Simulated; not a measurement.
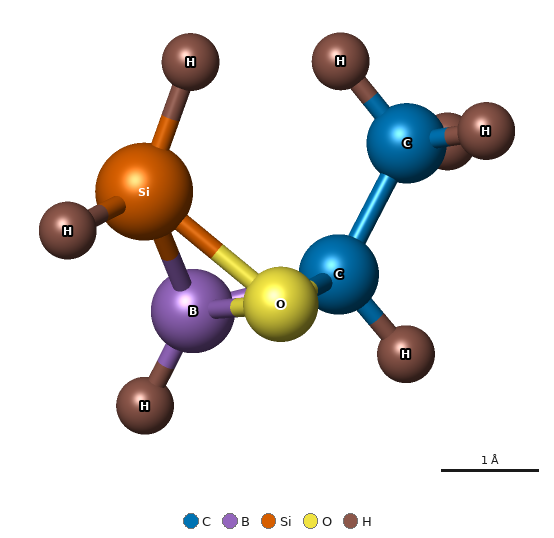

**Figure 1.** The input geometry (ball-and-stick view, seen at a tilt).

Run report: C2H7BOSi, nudged elastic band

The run: nudged elastic band of C2H7BOSi. Method and program: RKS B3LYP-D4/STO-3G.

It belongs to a series of runs on one base structure; here: band between the two ends.

Output:
```
Engine: dft, x86_64-unknown-linux-gnu
Functional definition: B3LYP
  parameter a0 = 0.2
  parameter ax = 0.72
  parameter ac = 0.81
  exchange = (1 - a0 - ax)*slater_x + ax*b88_x + a0*exact_x
  correlation = (1 - ac)*vwn_rpa_c + ac*lyp_c
525 factors; integrals over basis functions are off by at most 1.6e-5 eV
mean field evaluation 1: about -12634.0813 eV, gradient 1.7e1 eV
mean field evaluation 2: about -12633.9391 eV, gradient 2.0e1 eV
mean field evaluation 4: about -12635.2088 eV, gradient 1.4e0 eV
mean field evaluation 8: about -12635.1412 eV, gradient 3.0e-2 eV
mean field -12635.14121371 eV, -464.3328751977 hartree, gradient 1.4e-5 eV, S^2 0.000000; 0 other end points of the search recorded, 0 dependent functions left out
the calculation of the forces begins
reference -12635.14140532 eV, -464.3328822391 hartree; 23, 23 occupied and 13, 13 virtual orbitals, 525 factors
527 factors; integrals over basis functions are off by at most 2.7e-5 eV
mean field evaluation 16: about -12633.9464 eV, gradient 2.0e1 eV
mean field -12635.14109568 eV, -464.3328708601 hartree, gradient 1.4e-5 eV, S^2 0.000000; 0 other end points of the search recorded, 0 dependent functions left out
[... from here on the field's lines of each further geometry are left out, up to the last ...]
NEB iter   1: max|band force component| = 7.338e-1 eV/Å  barrier→ = 0.1432 eV  barrier← = 0.1432 eV  CI = image 3  Δτ_max = 0.0138 Å  (154 SCF iters)
NEB iter   2: max|band force component| = 4.806e-1 eV/Å  barrier→ = 0.1210 eV  barrier← = 0.1209 eV  CI = image 3  Δτ_max = 0.0218 Å  (127 SCF iters)
NEB iter   3: max|band force component| = 6.001e-1 eV/Å  barrier→ = 0.1090 eV  barrier← = 0.1089 eV  CI = image 3  Δτ_max = 0.0110 Å  (122 SCF iters)
NEB iter   4: max|band force component| = 3.466e-1 eV/Å  barrier→ = 0.0974 eV  barrier← = 0.0974 eV  CI = image 3  Δτ_max = 0.0016 Å  (128 SCF iters)
NEB iter   5: max|band force component| = 3.424e-1 eV/Å  barrier→ = 0.0960 eV  barrier← = 0.0959 eV  CI = image 3  Δτ_max = 0.0032 Å  (85 SCF iters)
NEB iter   6: max|band force component| = 3.319e-1 eV/Å  barrier→ = 0.0938 eV  barrier← = 0.0938 eV  CI = image 3  Δτ_max = 0.0047 Å  (96 SCF iters)
NEB iter   7: max|band force component| = 3.113e-1 eV/Å  barrier→ = 0.0916 eV  barrier← = 0.0916 eV  CI = image 3  Δτ_max = 0.0060 Å  (94 SCF iters)
NEB iter   8: max|band force component| = 2.783e-1 eV/Å  barrier→ = 0.0891 eV  barrier← = 0.0891 eV  CI = image 3  Δτ_max = 0.0071 Å  (92 SCF iters)
NEB iter   9: max|band force component| = 2.342e-1 eV/Å  barrier→ = 0.0861 eV  barrier← = 0.0860 eV  CI = image 3  Δτ_max = 0.0079 Å  (92 SCF iters)
NEB iter  10: max|band force component| = 1.832e-1 eV/Å  barrier→ = 0.0831 eV  barrier← = 0.0830 eV  CI = image 3  Δτ_max = 0.0097 Å  (97 SCF iters)
NEB iter  11: max|band force component| = 1.281e-1 eV/Å  barrier→ = 0.0805 eV  barrier← = 0.0805 eV  CI = image 3  Δτ_max = 0.0113 Å  (98 SCF iters)
NEB iter  12: max|band force component| = 1.337e-1 eV/Å  barrier→ = 0.0784 eV  barrier← = 0.0784 eV  CI = image 3  Δτ_max = 0.0125 Å  (97 SCF iters)
NEB iter  13: max|band force component| = 8.551e-2 eV/Å  barrier→ = 0.0766 eV  barrier← = 0.0765 eV  CI = image 3  Δτ_max = 0.0007 Å  (98 SCF iters)
NEB iter  14: max|band force component| = 7.770e-2 eV/Å  barrier→ = 0.0763 eV  barrier← = 0.0763 eV  CI = image 3  Δτ_max = 0.0013 Å  (80 SCF iters)
NEB iter  15: max|band force component| = 6.406e-2 eV/Å  barrier→ = 0.0760 eV  barrier← = 0.0759 eV  CI = image 3  Δτ_max = 0.0018 Å  (85 SCF iters)
NEB iter  16: max|band force component| = 6.110e-2 eV/Å  barrier→ = 0.0755 eV  barrier← = 0.0755 eV  CI = image 3  Δτ_max = 0.0021 Å  (83 SCF iters)
NEB iter  17: max|band force component| = 5.207e-2 eV/Å  barrier→ = 0.0750 eV  barrier← = 0.0749 eV  CI = image 3  Δτ_max = 0.0024 Å  (80 SCF iters)
NEB iter  18: max|band force component| = 5.297e-2 eV/Å  barrier→ = 0.0744 eV  barrier← = 0.0744 eV  CI = image 3  Δτ_max = 0.0027 Å  (84 SCF iters)
NEB iter  19: max|band force component| = 6.004e-2 eV/Å  barrier→ = 0.0738 eV  barrier← = 0.0738 eV  CI = image 3  Δτ_max = 0.0036 Å  (83 SCF iters)
NEB iter  20: max|band force component| = 6.074e-2 eV/Å  barrier→ = 0.0732 eV  barrier← = 0.0731 eV  CI = image 3  Δτ_max = 0.0047 Å  (89 SCF iters)
NEB iter  21: max|band force component| = 5.393e-2 eV/Å  barrier→ = 0.0724 eV  barrier← = 0.0723 eV  CI = image 3  Δτ_max = 0.0060 Å  (91 SCF iters)
NEB iter  22: max|band force component| = 4.497e-2 eV/Å  barrier→ = 0.0715 eV  barrier← = 0.0714 eV  CI = image 3  Δτ_max = 0.0561 Å  (91 SCF iters)
NEB iter  23: max|band force component| = 9.127e-2 eV/Å  barrier→ = 0.0666 eV  barrier← = 0.0665 eV  CI = image 3  Δτ_max = 0.0578 Å  (26 SCF iters)
the calculation of the forces begins
reference -12635.12543687 eV, -464.3322954093 hartree; 23, 23 occupied and 13, 13 virtual orbitals, 527 factors
525 factors; integrals over basis functions are off by at most 3.7e-5 eV
mean field -12635.07391067 eV, -464.3304018565 hartree, gradient 7.9e-6 eV, S^2 0.000000; 1 other end points of the search recorded, 0 dependent functions left out
the calculation of the forces begins
reference -12635.07410257 eV, -464.3304089086 hartree; 23, 23 occupied and 13, 13 virtual orbitals, 525 factors
NEB iter  24: max|band force component| = 4.640e-2 eV/Å  barrier→ = 0.0663 eV  barrier← = 0.0663 eV  CI = image 3  Δτ_max = 0.0000 Å  (243 SCF iters)
```

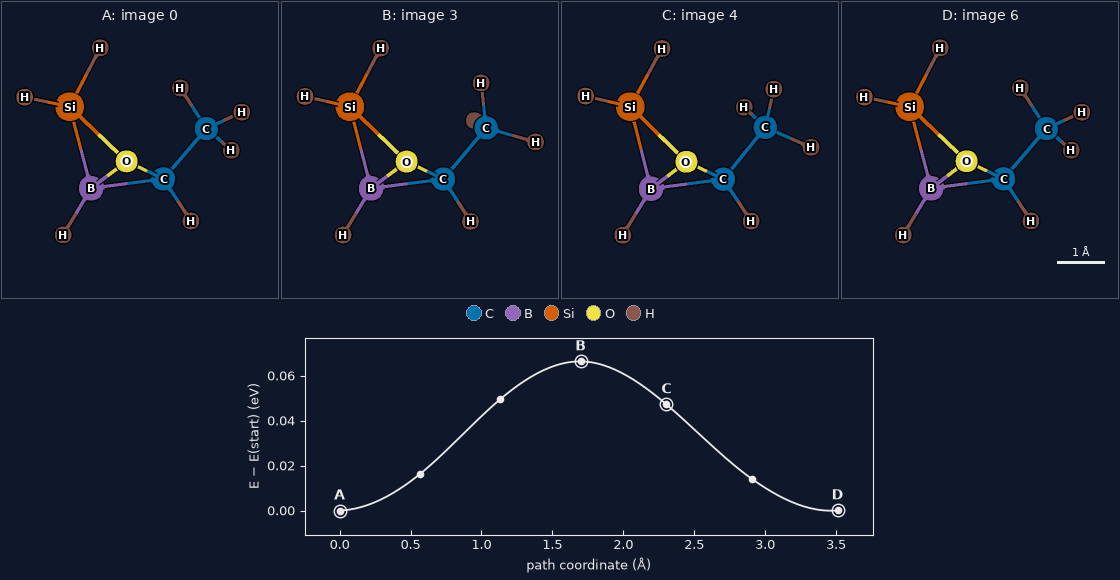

**Figure 2.** Images of the last band (counted from 0; ball-and-stick, seen at a tilt) above the energy along the path; the line is a cubic interpolation that uses the forces. The highest image is number 3, 0.066 eV above the start and 0.066 eV above the end (the climbing image); start and end have the same energy. The path is 3.51 Å long. The band converged in 24 iterations.

```
Total energy: -12635.48858823 eV, -464.3456409755 hartree
Atom 0 at    -1.124166     1.100579    -0.172999 Å, force     0.004543    -0.001584     0.001258 eV/Å
Atom 1 at    -0.453813    -0.163639    -0.783166 Å, force    -0.009983     0.012441     0.000553 eV/Å
Atom 2 at     0.114314    -1.446749    -0.094067 Å, force     0.017352     0.000059    -0.001491 eV/Å
Atom 3 at     1.260583    -0.533687     1.113634 Å, force     0.001211    -0.004715     0.008759 eV/Å
Atom 4 at     1.076314    -0.262302    -0.700984 Å, force    -0.006252    -0.008300    -0.004337 eV/Å
Atom 5 at    -0.387780     1.745379     0.330133 Å, force    -0.001785     0.004082    -0.000862 eV/Å
Atom 6 at    -1.888014     0.817041     0.567869 Å, force    -0.001109    -0.000687     0.000085 eV/Å
Atom 7 at    -1.609103     1.696130    -0.960223 Å, force     0.000959    -0.000415    -0.001713 eV/Å
Atom 8 at    -0.709420    -0.278421    -1.852750 Å, force     0.000659    -0.001956     0.001885 eV/Å
Atom 9 at     0.127216    -2.537521    -0.501638 Å, force    -0.003522     0.000376    -0.001843 eV/Å
Atom 10 at     1.018386     0.705807     1.820931 Å, force    -0.002607    -0.000996    -0.003461 eV/Å
Atom 11 at     2.652284    -0.897918     1.267360 Å, force     0.000533     0.001695     0.001168 eV/Å
Dipole moment:     0.041783     0.273777     0.241372 e Å
this run last wrote the band of iteration 24 to [file]; this run last wrote the band within `neb.f_tol` of iteration 22 to [file]
```

The last band as extended XYZ (Å, eV, eV/Å):
```
12
Properties=species:S:1:pos:R:3:forces:R:3 image=0 energy=-12635.55473
C    -1.2561    0.9652   -0.0360    0.0082   0.0019  -0.0052
C    -0.6022   -0.3194   -0.5976    0.0001  -0.0079  -0.0006
B     0.2574   -1.4242    0.0977   -0.0018   0.0011  -0.0033
Si    1.5566   -0.2415    0.8226    0.0021  -0.0017   0.0007
O     0.9031   -0.2881   -0.8983   -0.0059   0.0046   0.0053
H    -0.8740    1.2380    0.9573   -0.0011  -0.0028   0.0029
H    -2.3384    0.7807    0.0534   -0.0006  -0.0004   0.0004
H    -1.1125    1.8200   -0.7176   -0.0011   0.0028   0.0003
H    -1.0942   -0.6211   -1.5417    0.0006   0.0003  -0.0002
H     0.2955   -2.5635   -0.1406   -0.0010   0.0013   0.0024
H     1.3683    1.0834    1.3750   -0.0008  -0.0008  -0.0024
H     2.9734   -0.4848    0.6598    0.0014   0.0017  -0.0002
12
Properties=species:S:1:pos:R:3:forces:R:3 image=1 energy=-12635.53847
C    -1.2260    1.0120   -0.0965   -0.0048   0.0067   0.0153
C    -0.5569   -0.2630   -0.6614   -0.0133  -0.0064  -0.0354
B     0.2057   -1.4288    0.0449    0.0118   0.0032  -0.0048
Si    1.4805   -0.3393    0.9336    0.0285   0.0057  -0.0060
O     0.9683   -0.2643   -0.8355   -0.0053  -0.0105   0.0170
H    -0.6921    1.4177    0.7739   -0.0262  -0.0174   0.0112
H    -2.2475    0.7507    0.2236   -0.0097   0.0076  -0.0214
H    -1.2980    1.8001   -0.8628    0.0253   0.0100   0.0075
H    -0.9776   -0.5125   -1.6541   -0.0110  -0.0032   0.0091
H     0.2270   -2.5537   -0.2561   -0.0029   0.0004   0.0114
H     1.2971    0.9549    1.5562    0.0057  -0.0007  -0.0036
H     2.8962   -0.6293    0.8683    0.0019   0.0046  -0.0004
12
Properties=species:S:1:pos:R:3:forces:R:3 image=2 energy=-12635.50517
C    -1.1807    1.0584   -0.1434    0.0007  -0.0007   0.0043
C    -0.5072   -0.2123   -0.7244   -0.0278   0.0008  -0.0437
B     0.1563   -1.4377   -0.0189    0.0332   0.0166   0.0023
Si    1.3783   -0.4365    1.0322    0.0418  -0.0058  -0.0050
O     1.0263   -0.2577   -0.7693   -0.0124  -0.0187   0.0204
H    -0.5226    1.5894    0.5595   -0.0295  -0.0177   0.0100
H    -2.0940    0.7701    0.4009   -0.0188   0.0048  -0.0159
H    -1.4632    1.7570   -0.9455    0.0306   0.0181   0.0063
H    -0.8482   -0.4019   -1.7594   -0.0177  -0.0002   0.0054
H     0.1706   -2.5462   -0.3757   -0.0075  -0.0008   0.0112
H     1.1749    0.8287    1.7060    0.0053  -0.0042  -0.0020
H     2.7864   -0.7664    1.0720    0.0021   0.0078   0.0067
12
Properties=species:S:1:pos:R:3:forces:R:3 image=3 energy=-12635.48840
C    -1.1242    1.1006   -0.1730    0.0045  -0.0016   0.0013
C    -0.4538   -0.1636   -0.7832   -0.0100   0.0124   0.0006
B     0.1143   -1.4467   -0.0941    0.0174   0.0001  -0.0015
Si    1.2606   -0.5337    1.1136    0.0012  -0.0047   0.0088
O     1.0763   -0.2623   -0.7010   -0.0063  -0.0083  -0.0043
H    -0.3878    1.7454    0.3301   -0.0018   0.0041  -0.0009
H    -1.8880    0.8170    0.5679   -0.0011  -0.0007   0.0001
H    -1.6091    1.6961   -0.9602    0.0010  -0.0004  -0.0017
H    -0.7094   -0.2784   -1.8527    0.0007  -0.0020   0.0019
H     0.1272   -2.5375   -0.5016   -0.0035   0.0004  -0.0018
H     1.0184    0.7058    1.8209   -0.0026  -0.0010  -0.0035
H     2.6523   -0.8979    1.2674    0.0005   0.0017   0.0012
12
Properties=species:S:1:pos:R:3:forces:R:3 image=4 energy=-12635.50752
C    -1.0618    1.1398   -0.1911   -0.0068   0.0018  -0.0132
C    -0.3911   -0.1097   -0.8304   -0.0061   0.0242  -0.0051
B     0.0767   -1.4492   -0.1736    0.0380  -0.0053   0.0122
Si    1.1307   -0.6306    1.1817    0.0004  -0.0168   0.0138
O     1.1218   -0.2688   -0.6231   -0.0145  -0.0127  -0.0247
H    -0.3131    1.9034    0.0754    0.0028   0.0144  -0.0188
H    -1.6289    0.8803    0.7155    0.0299   0.0082   0.0210
H    -1.7553    1.5932   -0.9142   -0.0252  -0.0141   0.0046
H    -0.5527   -0.1407   -1.9239    0.0095   0.0073   0.0087
H     0.0973   -2.5186   -0.6338   -0.0080   0.0023  -0.0102
H     0.8593    0.5887    1.9138   -0.0149  -0.0084  -0.0079
H     2.4938   -1.0431    1.4378   -0.0052  -0.0010   0.0196
12
Properties=species:S:1:pos:R:3:forces:R:3 image=5 energy=-12635.54071
C    -1.0024    1.1880   -0.2192   -0.0126  -0.0039  -0.0006
C    -0.3188   -0.0484   -0.8593   -0.0030   0.0217  -0.0046
B     0.0452   -1.4386   -0.2432    0.0148  -0.0025   0.0059
Si    1.0067   -0.7359    1.2409    0.0006  -0.0085   0.0066
O     1.1641   -0.2767   -0.5340   -0.0055  -0.0034  -0.0102
H    -0.3201    2.0540   -0.1919   -0.0026   0.0128  -0.0204
H    -1.3588    0.9894    0.8018    0.0267   0.0109   0.0102
H    -1.8701    1.4642   -0.8372   -0.0136  -0.0138   0.0075
H    -0.3841   -0.0082   -1.9628    0.0098  -0.0017   0.0046
H     0.0686   -2.4814   -0.7608   -0.0030   0.0012  -0.0077
H     0.7201    0.4552    2.0125   -0.0080  -0.0077  -0.0037
H     2.3264   -1.2170    1.5874   -0.0037  -0.0052   0.0125
12
Properties=species:S:1:pos:R:3:forces:R:3 image=6 energy=-12635.55468
C    -1.0769    1.1400   -0.2247    0.0022   0.0018   0.0138
C    -0.3993   -0.1242   -0.8044   -0.0106  -0.0014   0.0017
B     0.0783   -1.4428   -0.1143   -0.0008   0.0054  -0.0070
Si    1.1743   -0.6012    1.1899   -0.0006  -0.0040   0.0202
O     1.1172   -0.2741   -0.6205    0.0049   0.0024  -0.0127
H    -0.6427    2.0600   -0.6504   -0.0061  -0.0064   0.0031
H    -1.0104    1.1924    0.8710   -0.0059   0.0022  -0.0122
H    -2.1431    1.1078   -0.5006    0.0105   0.0019  -0.0010
H    -0.5825   -0.1946   -1.8933    0.0036  -0.0003  -0.0033
H     0.0861   -2.5218   -0.5519   -0.0026  -0.0048   0.0008
H     0.9389    0.6315    1.9117    0.0041   0.0000  -0.0018
H     2.5370   -1.0284    1.4216    0.0012   0.0034  -0.0016
```

The run was set up as follows.

Input file:
```yaml
crystal:
  periodic: [false, false, false]
  atoms:
    - { symbol: C, position_ang: [-1.256115, 0.965238, -0.036009] }
    - { symbol: C, position_ang: [-0.602217, -0.31943, -0.597594] }
    - { symbol: B, position_ang: [0.257354, -1.424219, 0.097712] }
    - { symbol: Si, position_ang: [1.556613, -0.241531, 0.822641] }
    - { symbol: O, position_ang: [0.903132, -0.288072, -0.898303] }
    - { symbol: H, position_ang: [-0.873988, 1.238019, 0.957263] }
    - { symbol: H, position_ang: [-2.338351, 0.780746, 0.053401] }
    - { symbol: H, position_ang: [-1.112506, 1.819958, -0.71762] }
    - { symbol: H, position_ang: [-1.094236, -0.62112, -1.541667] }
    - { symbol: H, position_ang: [0.295473, -2.563496, -0.140576] }
    - { symbol: H, position_ang: [1.368287, 1.08339, 1.375034] }
    - { symbol: H, position_ang: [2.973356, -0.484783, 0.659817] }
basis:
  gaussian: { orbitals: STO-3G }
hamiltonian:
  xc: b3lyp
  dispersion: d4
neb:
  order_check: false
  images: 5
  f_tol: 0.05
  max_iterations: 60
  initial_path: idpp
  optimiser: fire
  climbing: immediate
  final_atoms:
    - { symbol: C, position_ang: [-1.23021117, 0.99521464, -0.07807803] }
    - { symbol: C, position_ang: [-0.54088995, -0.25062602, -0.68308815] }
    - { symbol: B, position_ang: [0.22484822, -1.43270257, -0.0053354] }
    - { symbol: Si, position_ang: [1.45872258, -0.35006619, 0.95175936] }
    - { symbol: O, position_ang: [0.98754298, -0.22826535, -0.82331235] }
    - { symbol: H, position_ang: [-1.00792445, 1.90237385, -0.66453671] }
    - { symbol: H, position_ang: [-0.94417105, 1.17228722, 0.96813888] }
    - { symbol: H, position_ang: [-2.31864154, 0.827495, -0.11041359] }
    - { symbol: H, position_ang: [-0.93665021, -0.45632104, -1.69565715] }
    - { symbol: H, position_ang: [0.27127752, -2.54656573, -0.34134189] }
    - { symbol: H, position_ang: [1.23188866, 0.92395231, 1.60088969] }
    - { symbol: H, position_ang: [2.88101041, -0.61207612, 0.91507433] }
```

Command:
```bash
dft run input.yaml --threads 1 --pin off --max-ram 2048MiB --backend cpu --events-out ev --progress --plain --runs-dir out
```

Results in brief:

```tsv
quantity	value
outcome	converged
highest image above the start	0.066 eV
highest image above the end	0.066 eV
hardware	1 thread of Intel Xeon @ 2.50GHz (Skylake/Cascade Lake), 189 GiB of memory available, shared host
wall time	9.2 min
peak memory	0.12 GiB
```

Notes:

Whether the highest image is a saddle point, and of what order, was not checked.
